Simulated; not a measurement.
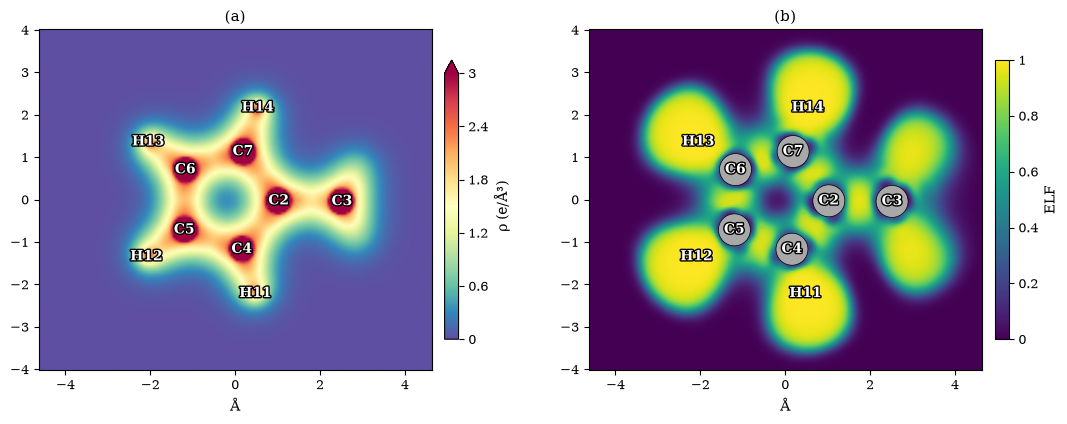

The picture shows: C$_{9}$H$_{7}$NO$_{2}$Ru (Ru(C5H4Me)(CO)2(CN)) (triplet). (a) electron density; (b) electron localisation function on the plane of atoms C3, C2 and C7. Grey discs cover the atomic cores in the ELF map.

Geometry: r2SCAN-D4/def2-SVP; core potentials replace the inner electrons of Ru.

Method: UKS PBE0-D4/def2-TZVP.

```json
{"atom": "Ru", "x (Å)": "-0.0610", "y (Å)": "0.3547", "z (Å)": "-0.8918"}
{"atom": "C", "x (Å)": "0.2779", "y (Å)": "-0.6939", "z (Å)": "1.1862"}
{"atom": "C", "x (Å)": "0.7599", "y (Å)": "-2.1039", "z (Å)": "1.2437"}
{"atom": "C", "x (Å)": "1.0908", "y (Å)": "0.4861", "z (Å)": "1.0801"}
{"atom": "C", "x (Å)": "0.2308", "y (Å)": "1.6307", "z (Å)": "1.0717"}
{"atom": "C", "x (Å)": "-1.1104", "y (Å)": "1.1653", "z (Å)": "1.1641"}
{"atom": "C", "x (Å)": "-1.0877", "y (Å)": "-0.2602", "z (Å)": "1.1525"}
{"atom": "H", "x (Å)": "0.0540", "y (Å)": "-2.7878", "z (Å)": "0.7507"}
{"atom": "H", "x (Å)": "0.8630", "y (Å)": "-2.4272", "z (Å)": "2.2945"}
{"atom": "H", "x (Å)": "1.7444", "y (Å)": "-2.2127", "z (Å)": "0.7657"}
{"atom": "H", "x (Å)": "2.1818", "y (Å)": "0.5032", "z (Å)": "1.0767"}
{"atom": "H", "x (Å)": "0.5515", "y (Å)": "2.6717", "z (Å)": "1.0339"}
{"atom": "H", "x (Å)": "-2.0056", "y (Å)": "1.7865", "z (Å)": "1.1309"}
{"atom": "H", "x (Å)": "-1.9576", "y (Å)": "-0.9177", "z (Å)": "1.1843"}
{"atom": "C", "x (Å)": "1.2775", "y (Å)": "0.7400", "z (Å)": "-2.1167"}
{"atom": "O", "x (Å)": "2.1366", "y (Å)": "0.9750", "z (Å)": "-2.8492"}
{"atom": "C", "x (Å)": "-1.1614", "y (Å)": "1.8475", "z (Å)": "-1.7847"}
{"atom": "O", "x (Å)": "-1.5792", "y (Å)": "2.1836", "z (Å)": "-2.8109"}
{"atom": "C", "x (Å)": "-0.8686", "y (Å)": "-1.0234", "z (Å)": "-2.0374"}
{"atom": "N", "x (Å)": "-1.3367", "y (Å)": "-1.9176", "z (Å)": "-2.6445"}
```

Read the bonding off the picture.

Answer.
- Atoms in the plane: C and H.
- C–C (1.42 Å): ρ is about 2 e/Å³ halfway; the ELF peaks at about 0.95 between the atoms, as expected for a covalent bond.
- C–H (1.09 Å): ρ is about 2 e/Å³ halfway; the ELF climbs to about 1 towards the hydrogen, as it does in any bond to H (an ordinary covalent bond to hydrogen).
- C–C (1.49 Å): ρ at the midpoint is about 1.8 e/Å³; the ELF peaks at about 0.95 between the atoms; a covalent bond.

Time and hardware: the PBE0-D4/def2-TZVP single point behind this (20 atoms in its input) needed 55 s on 4 threads of Arm Neoverse V2. Launch command: `dft run in.yaml --threads 4 --pin off --events-out ev --progress --plain --max-ram 6963MiB`. The host was shared with other jobs. The program was a development build.
